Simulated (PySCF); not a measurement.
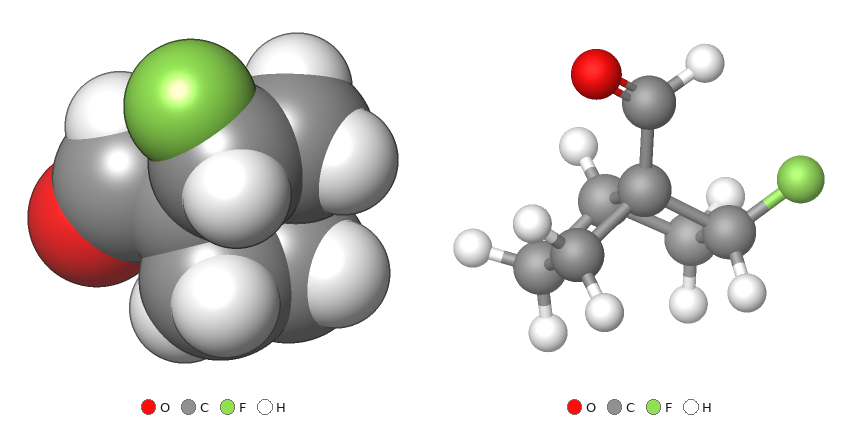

Both panels show the same species.

Computed geometry: GFN2-xTB optimisation. No frequency run is at hand to confirm it as a minimum.

> Which formula does it have?

C7H9FO, 18 atoms: 7 carbon, 9 hydrogen, 1 fluorine and 1 oxygen.

> How many bonds of each kind are drawn?

9 C–H, 8 C–C, 1 C–O, 1 C–F.

> Name functional groups in it.

Among them: aldehyde, C–F bond.

> Give the symmetry (Schoenflies symbol).

C1.

More results for the same structure follow; atom numbers are the same in all pictures, views and colours differ.

**Dipole moment**

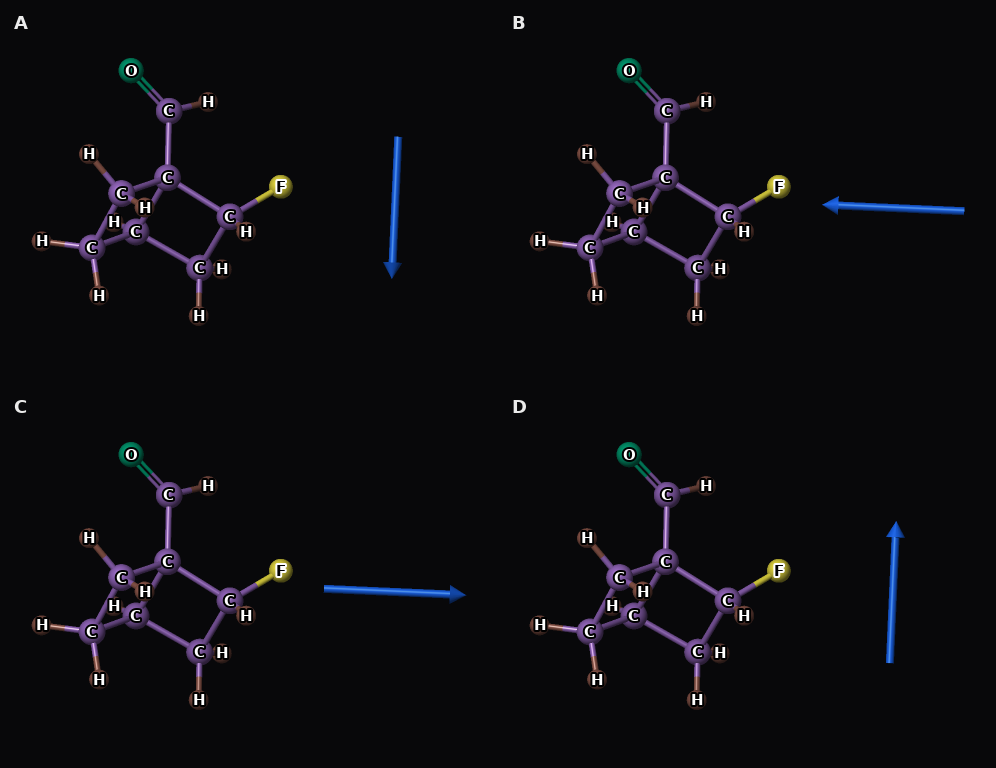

The same molecule four times, each with an arrow. No frequency run is at hand to confirm it as a minimum. Level of theory: PBE0/pcSseg-1, gas phase (PySCF 2.14.0).

> Which arrow points along the dipole moment, from the negative to the positive end?

A. The dipole moment is 3.27 D.

**NMR shielding**

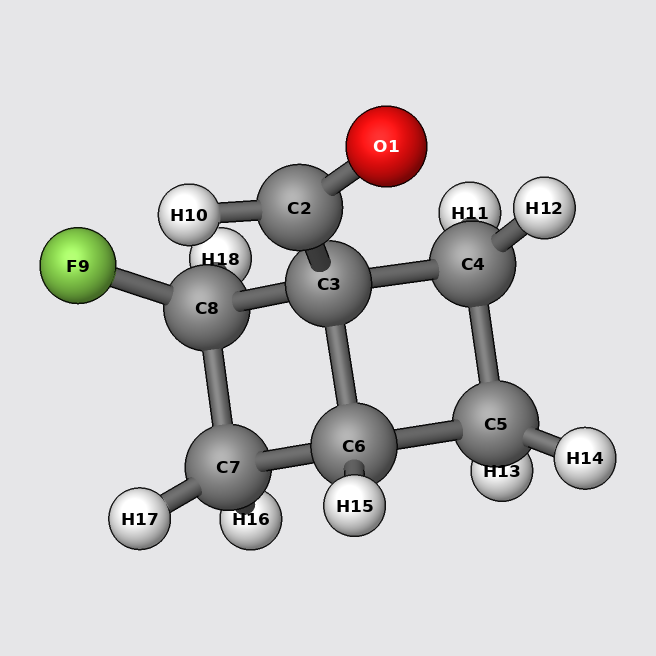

No frequency run is at hand to confirm it as a minimum. Method: GIAO PBE0/pcSseg-1 NMR shielding, non-relativistic, gas phase (PySCF 2.14.0). Principal shieldings σ11 ≤ σ22 ≤ σ33, span Ω = σ33 − σ11, skew κ = 3(σiso − σ22)/Ω.

Give the shielding tensors of the F atoms.

```tsv
atom	σ11	σ22	σ33	σiso	Ω	κ
F9	338.9	369.2	425.4	377.8	86.5	0.30
```

Shieldings and span in ppm.

**Charges**

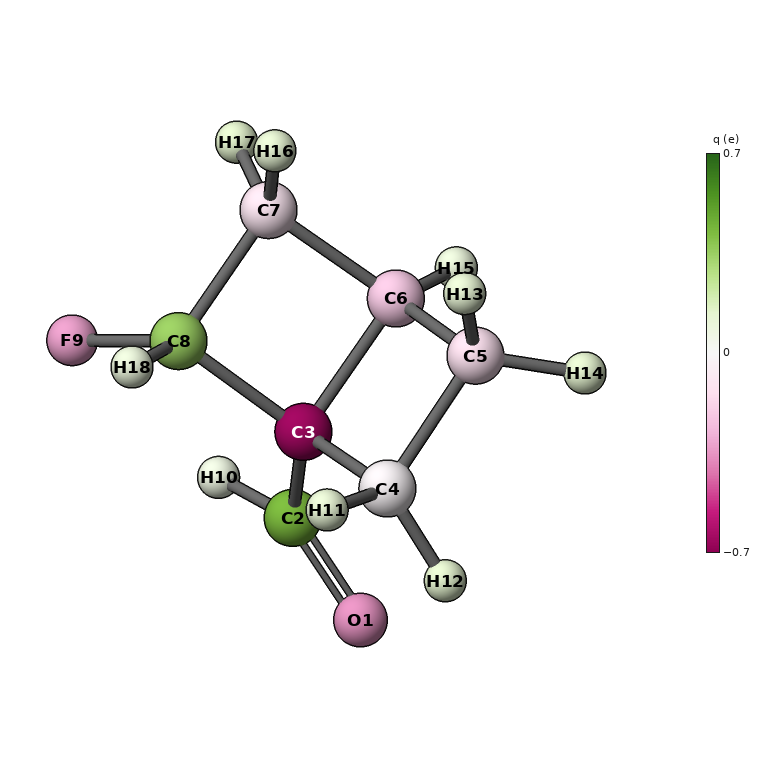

Atoms are coloured by their Mulliken charges. No frequency run is at hand to confirm it as a minimum. Properties computed with PBE0/pcSseg-1, gas phase (PySCF 2.14.0).

Give the Mulliken charges atom by atom.

```csv
atom,value (e)
O1,−0.35
C2,0.42
C3,−0.65
C4,−0.02
C5,−0.13
C6,−0.21
C7,−0.10
C8,0.35
F9,−0.33
H10,0.08
H11,0.12
H12,0.13
H13,0.12
H14,0.13
H15,0.10
H16,0.13
H17,0.14
H18,0.10
```

Mulliken values depend strongly on the basis set and can even reverse the polarity of a bond.

Cost: the PBE0/pcSseg-1 NMR shielding run behind this (18 atoms in its input) needed 34 s of wall time on one thread (processor not recorded).
